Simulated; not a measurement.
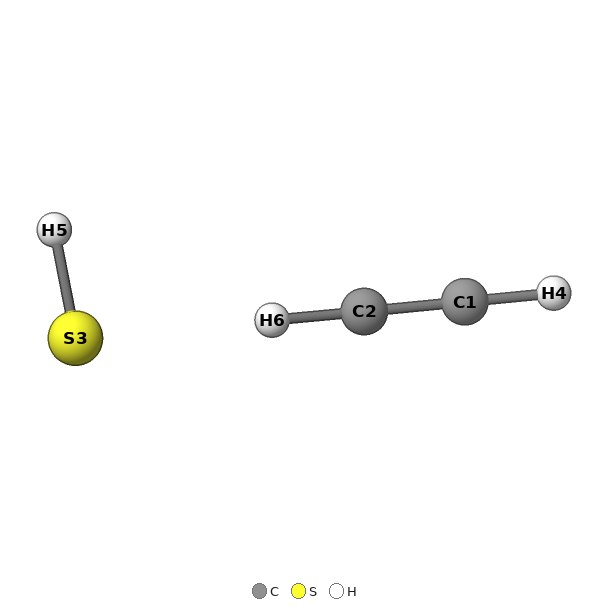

The atoms are numbered. State: charge −1, singlet. The computed structure is the end point of a PBE0-D4/def2-TZVPD optimisation. No frequency run is at hand to confirm it as a minimum.

Give the bond lengths.

```json
{"bond": "C1–C2", "length (Å)": "1.204"}
{"bond": "C1–H4", "length (Å)": "1.064"}
{"bond": "C2–H6", "length (Å)": "1.102"}
{"bond": "S3–H5", "length (Å)": "1.346"}
```

Timing: a run of the PBE0-D4/def2-TZVPD calculation behind this took 24 s of wall time on 2 threads of Intel Xeon Platinum 8375C. Shared host; development build.
